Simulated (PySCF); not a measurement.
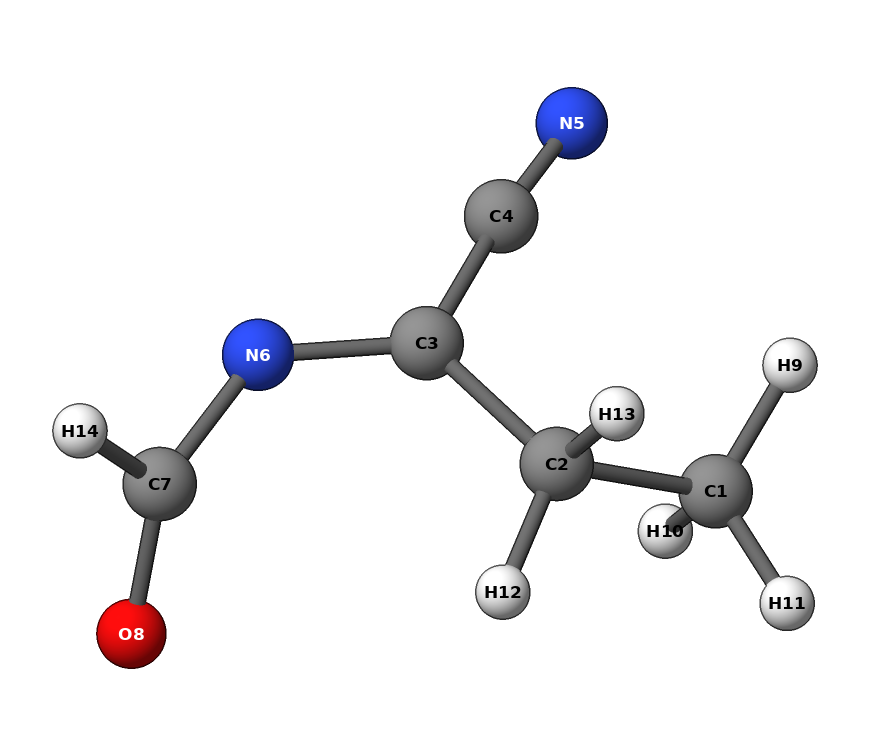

The questions are on isotropic NMR shieldings of the C atoms. Geometry: a frame of a GFN2-xTB molecular-dynamics simulation, not a minimum. Level of theory: GIAO PBE0/pcSseg-1 NMR shielding, non-relativistic, gas phase (PySCF 2.14.0).

Which C atom is the most shielded (lowest chemical shift)?

Answer. C1 (164.0 ppm).

Which C atom is the least shielded (highest chemical shift)?

Answer. C7 (10.3 ppm).

How wide is the range of C shifts?

Answer. 153.7 ppm.

Give the isotropic NMR shieldings of the C atoms atom by atom.

| atom | σ (ppm) |
| --- | --- |
| C1 | 164.0 |
| C2 | 159.2 |
| C3 | 30.3 |
| C4 | 66.7 |
| C7 | 10.3 |

Cost: the PBE0/pcSseg-1 NMR shielding run behind this (14 atoms in its input) took 59 s of wall time on one thread (processor not recorded).
